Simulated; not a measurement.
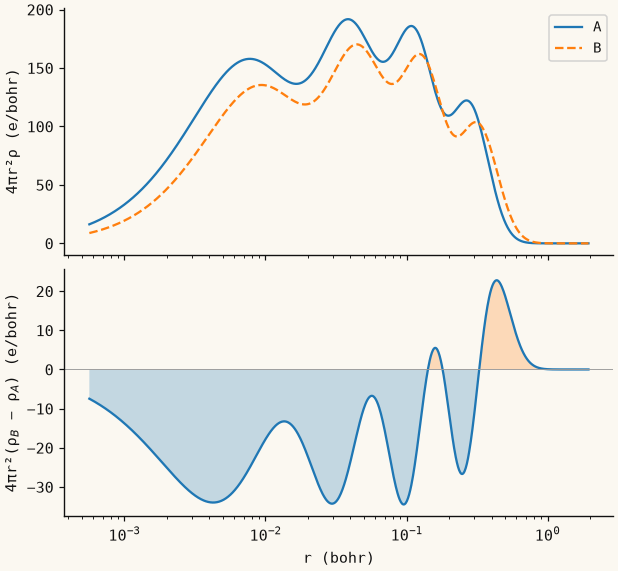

Two nuclei with the same 56 electrons, [Kr] 4d10 4f10 (open shells shared over both j by 2j + 1), were computed: Ac³³⁺; Cf⁴²⁺. Theory: Dirac Kohn-Sham, LDA (Slater exchange, Perdew-Wang correlation), spin-unpolarised, spherical densities, point nucleus (computed with the in-house radial solver).

The plot shows both radial densities and the radial density of run B less that of run A; on the logarithmic r axis, areas aren't charges.

**Assign A and B and describe the change of the density.**

A is Cf⁴²⁺; B is Ac³³⁺. B holds 5.4 electrons more than A where the difference is positive (most at r = 0.44 bohr) and 5.4 electrons fewer where it is negative (most at r = 0.095 bohr), with no net change. The larger nuclear charge draws every shell in.

Of two timed runs behind this, the shorter needed 0.12 s of wall time and the longer 0.13 s, on one thread (processor not recorded).
